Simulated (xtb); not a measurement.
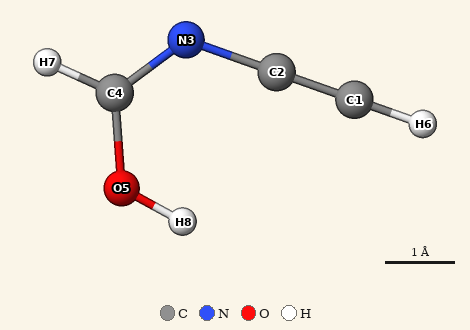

Figure 1. The structure as given in the input (ball-and-stick view, seen on its broad side; atoms are numbered from 1 in the order of the input). Bond lengths as drawn: C–C 1.21 Å, C–H 1.06 to 1.08 Å, C–N 1.30 to 1.40 Å, C–O 1.40 Å and H–O 1.01 Å.

**Geometry relaxation of C₃H₃NO (part 1 of 2)**

- system: C₃H₃NO, SMILES C#CN=CO
- method: GFN-FF (xtb 6.7.1)

The geometry comes from this level: RDKit embedding + UFF.

What the program printed:
```
* xtb version 6.7.1
   ID    Z sym.   atoms
    1    6 C      1, 2, 4
    2    7 N      3
    3    8 O      5
    4    1 H      6-8

           -------------------------------------------------
          |                Calculation Setup                |
           -------------------------------------------------

          program call               : xtb conf.xyz --gff --input xcontrol --uhf 0 --norestart -o tight -P 1
          coordinate file            : conf.xyz
          omp threads                :                     1

          ==================== Thresholds ====================
          CN  :   150.00000
          rep :   500.00000
          disp:  2500.00000
          HB1 :   250.00000
          HB2 :   450.00000

          Pauling EN used:
          Z : 1  EN :  2.20
          Z : 6  EN :  2.55
          Z : 7  EN :  3.04
          Z : 8  EN :  3.44
          electric field strengths (au): 0.000

           -------------------------------------------------
          |           Force Field Initialization            |
           -------------------------------------------------

          distances ...
          ----------------------------------------
          generating topology and atomic info file ...
          pair mat ...
          computing topology distances matrix with Floyd-Warshall algo ...
          making topology EEQ charges ...
          #fragments for EEQ constrain: 1
          ----------------------------------------
          generating topology and atomic info file ...
          pair mat ...
          computing topology distances matrix with Floyd-Warshall algo ...
          making topology EEQ charges ...
          #fragments for EEQ constrain: 1
          rings ...
          # BATM   20
          # H in HB   3

  atom   neighbors  erfCN metchar sp-hybrid imet pi  qest     coordinates
    1  C       2    1.92   0.00         1    0    1  -0.020    3.824197   -0.387262   -0.726095
    2  C       2    1.94   0.00         1    0    1   0.061    1.940715    0.726243   -0.090289
    3  N       2    1.92   0.00         2    0    1  -0.178   -0.248792    2.027054    0.650746
    4  C       3    2.80   0.00         2    0    1   0.139   -2.484217    1.014137    0.701570
    5  O       2    1.91   0.00         3    0    1  -0.414   -2.916877   -1.497470    0.013324
    6  H       1    0.98   0.00         0    0    0   0.084    5.476946   -1.365246   -1.284281
    7  H       1    0.97   0.00         0    0    0   0.074   -4.072108    2.153566    1.298093
    8  H       1    0.96   0.01         0    0    0   0.253   -1.519863   -2.671022   -0.563070

          #atoms :   8
          #bonds :   7
          #angl  :   7
          #tors  :   5
          #nmol  :   1
          #optfrag :   1
           -------------------------------------------------
          |                   G F N - F F                   |
          |          A general generic force-field          |
          |                  Version 1.0.3                  |
           -------------------------------------------------
          Number of HB bonds (bound hydrogen)     13
          Number of HB bonds (unbound hydrogen)   5
          Number of XB bonds                      0

 E+G (total)                   0 d,  0 h,  0 min,  0.000 sec
 distance/D3 list               ...        0 min,  0.000 sec (  1.057%)
 non bonded repulsion           ...        0 min,  0.000 sec (  4.829%)
 dCN                            ...        0 min,  0.000 sec (  7.165%)
 EEQ energy and q               ...        0 min,  0.000 sec ( 10.501%)
 D3                             ...        0 min,  0.000 sec (  9.218%)
 EEQ gradient                   ...        0 min,  0.000 sec (  2.350%)
 bonds                          ...        0 min,  0.000 sec (  8.161%)
 bend and torsion               ...        0 min,  0.000 sec ( 10.594%)
 bonded ATM                     ...        0 min,  0.000 sec (  3.038%)
 HB/XB (incl list setup)        ...        0 min,  0.000 sec ( 34.248%)

         :::::::::::::::::::::::::::::::::::::::::::::::::::::
         ::                     SUMMARY                     ::
         :::::::::::::::::::::::::::::::::::::::::::::::::::::
         :: total energy              -1.621620992594 Eh    ::
         :: gradient norm              0.086170712803 Eh/a0 ::
         ::.................................................::
         :: bond energy               -1.637240827715 Eh    ::
         :: angle energy               0.007342226829 Eh    ::
         :: torsion energy             0.000000000000 Eh    ::
         :: repulsion energy           0.083095686689 Eh    ::
         :: electrostat energy        -0.070838769289 Eh    ::
         :: dispersion energy         -0.002812722797 Eh    ::
         :: HB energy                 -0.000010787421 Eh    ::
         :: XB energy                  0.000000000000 Eh    ::
         :: bonded atm energy         -0.001155798891 Eh    ::
         :: external energy            0.000000000000 Eh    ::
         :: add. restraining           0.000000000000 Eh    ::
         :: total charge              -0.000000000000 e     ::
         :::::::::::::::::::::::::::::::::::::::::::::::::::::

      -----------------------------------------------------------
     |                   =====================                   |
     |                        A N C O P T                        |
     |                   =====================                   |
     |               Approximate Normal Coordinate               |
     |                Rational Function Optimizer                |
      -----------------------------------------------------------

          ...................................................
          :                      SETUP                      :
          :.................................................:
          :   optimization level             tight          :
          :   max. optcycles                   200          :
          :   ANC micro-cycles                  20          :
          :   degrees of freedom                18          :
          :.................................................:
          :   RF solver                   davidson          :
          :   write xtbopt.log                true          :
          :   linear?                        false          :
          :   energy convergence         0.1000000E-05 Eh   :
          :   grad. convergence          0.8000000E-03 Eh/α :
          :   maximum RF displ.          0.1000000          :
          :   Hlow (freq-cutoff)         0.1000000E-01      :
          :   Hmax (freq-cutoff)         5.0000000          :
          :   S6 in model hess.         20.0000000          :
          ...................................................

generating ANC from exact Hessian ...
Using GFN-FF Lindh-Hessian
 Shifting diagonal of input Hessian by    9.9528241305165566E-003
 Lowest  eigenvalues of input Hessian
    0.000000    0.000000    0.000000    0.000000    0.000000    0.000000
    0.010000    0.010079    0.029937    0.044288    0.083007    0.136557
    0.157272    0.217899    0.322262    0.448258    0.610776    0.946927
 Highest eigenvalues
    1.135840    1.335846    1.798071    2.212708    2.581174    2.914968

........................................................................
.............................. CYCLE    1 ..............................
........................................................................
     iter. time                 ...        0 min,  0.000 sec
 * total energy  :    -1.6216210 Eh     change        0.0000000E+00 Eh
   gradient norm :     0.0861707 Eh/α   predicted     0.0000000E+00 (   0.00%)
   displ. norm   :     0.1355953 α      lambda       -0.8088983E-02
   maximum displ.:     0.0939896 α      in ANC's #9, #8, #13, ...

........................................................................
.............................. CYCLE    2 ..............................
........................................................................
     iter. time                 ...        0 min,  0.000 sec
 * total energy  :    -1.6280570 Eh     change       -0.6436025E-02 Eh
   gradient norm :     0.0484230 Eh/α   predicted    -0.4118854E-02 ( -36.00%)
   displ. norm   :     0.1871012 α      lambda       -0.7863855E-02
   maximum displ.:     0.1000000 α      in ANC's #9, #8, #6, ...

........................................................................
.............................. CYCLE    3 ..............................
........................................................................
     iter. time                 ...        0 min,  0.000 sec
 * total energy  :    -1.6318639 Eh     change       -0.3806894E-02 Eh
   gradient norm :     0.0245005 Eh/α   predicted    -0.3653837E-02 (  -4.02%)
   displ. norm   :     0.0744514 α      lambda       -0.1053512E-02
   maximum displ.:     0.0540579 α      in ANC's #9, #6, #10, ...

........................................................................
.............................. CYCLE    4 ..............................
........................................................................
     iter. time                 ...        0 min,  0.000 sec
 * total energy  :    -1.6326420 Eh     change       -0.7781319E-03 Eh
   gradient norm :     0.0173129 Eh/α   predicted    -0.5296750E-03 ( -31.93%)
   displ. norm   :     0.0759639 α      lambda       -0.7348142E-03
   maximum displ.:     0.0465527 α      in ANC's #6, #9, #10, ...

........................................................................
.............................. CYCLE    5 ..............................
........................................................................
     iter. time                 ...        0 min,  0.000 sec
 * total energy  :    -1.6330253 Eh     change       -0.3832653E-03 Eh
   gradient norm :     0.0053979 Eh/α   predicted    -0.3695265E-03 (  -3.58%)
   displ. norm   :     0.0343902 α      lambda       -0.5163361E-04
   maximum displ.:     0.0206930 α      in ANC's #1, #2, #3, ...

........................................................................
.............................. CYCLE    6 ..............................
........................................................................
     iter. time                 ...        0 min,  0.000 sec
 * total energy  :    -1.6330279 Eh     change       -0.2562781E-05 Eh
   gradient norm :     0.0042977 Eh/α   predicted    -0.2584936E-04 ( 908.64%)
   displ. norm   :     0.0654186 α      lambda       -0.1409179E-03
   maximum displ.:     0.0409638 α      in ANC's #3, #1, #2, ...

........................................................................
.............................. CYCLE    7 ..............................
........................................................................
     iter. time                 ...        0 min,  0.000 sec
 * total energy  :    -1.6330069 Eh     change        0.2093799E-04 Eh
   gradient norm :     0.0065499 Eh/α   predicted    -0.7076025E-04 (-437.95%)
   displ. norm   :     0.0361117 α      lambda       -0.1193392E-03
   maximum displ.:     0.0243745 α      in ANC's #3, #8, #1, ...

........................................................................
.............................. CYCLE    8 ..............................
........................................................................
     iter. time                 ...        0 min,  0.000 sec
 * total energy  :    -1.6330674 Eh     change       -0.6049895E-04 Eh
   gradient norm :     0.0015347 Eh/α   predicted    -0.5974704E-04 (  -1.24%)
   displ. norm   :     0.0079339 α      lambda       -0.2473668E-05
   maximum displ.:     0.0070950 α      in ANC's #3, #8, #2, ...
```

Run time: the xtb run behind this (8 atoms in its input) needed 0.18 s on one thread of Arm Neoverse V2. The host was shared, so the time is rough.
